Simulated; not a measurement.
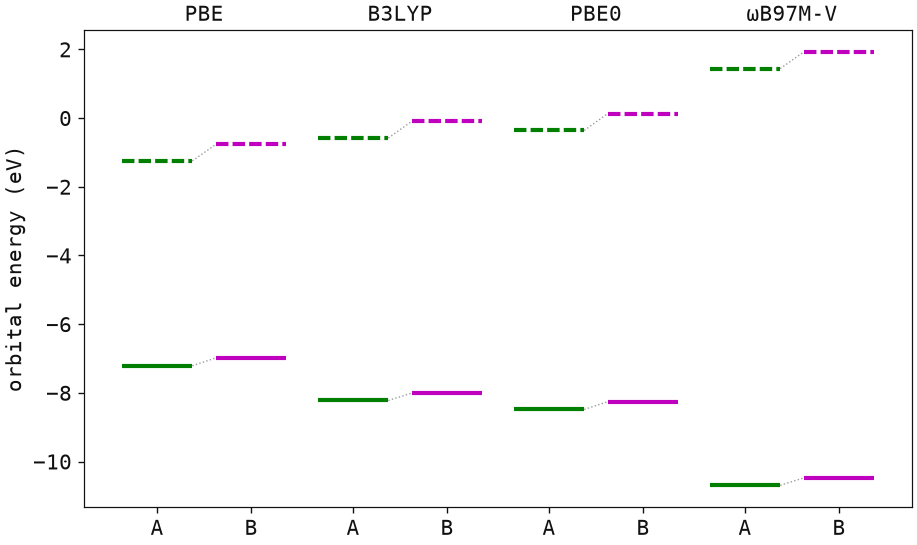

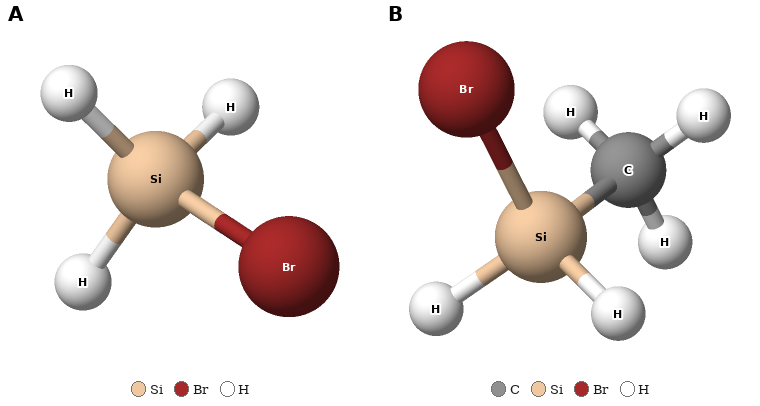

One change: A, SiH₃Br (SMILES [SiH3]Br), becomes B, CH₅BrSi (SMILES C[SiH2]Br). H on Si is replaced by CH₃. HOMO (solid) and LUMO (dashed) computed in def2-TZVPP at PBE0-D4/def2-TZVP geometries, both minima by their frequencies, gas phase. Empty levels above zero depend strongly on the basis.

**What does the change do to HOMO and LUMO?**

PBE: the HOMO rises by 0.23 eV, the LUMO rises by 0.48 eV, and the separation goes from 5.96 to 6.22 eV. B3LYP: the HOMO rises by 0.22 eV, the LUMO rises by 0.49 eV, and the separation goes from 7.64 to 7.92 eV. PBE0: the HOMO rises by 0.22 eV, the LUMO rises by 0.49 eV, and the separation goes from 8.12 to 8.39 eV. ωB97M-V: the HOMO rises by 0.22 eV, the LUMO rises by 0.49 eV, and the separation goes from 12.13 to 12.40 eV.

**Do the functionals agree on the effect?**

They agree on the direction for both levels; the HOMO shift lies between 0.22 and 0.23 eV and the LUMO shift between 0.48 and 0.49 eV, while the separations themselves differ by up to 6.2 eV between functionals.
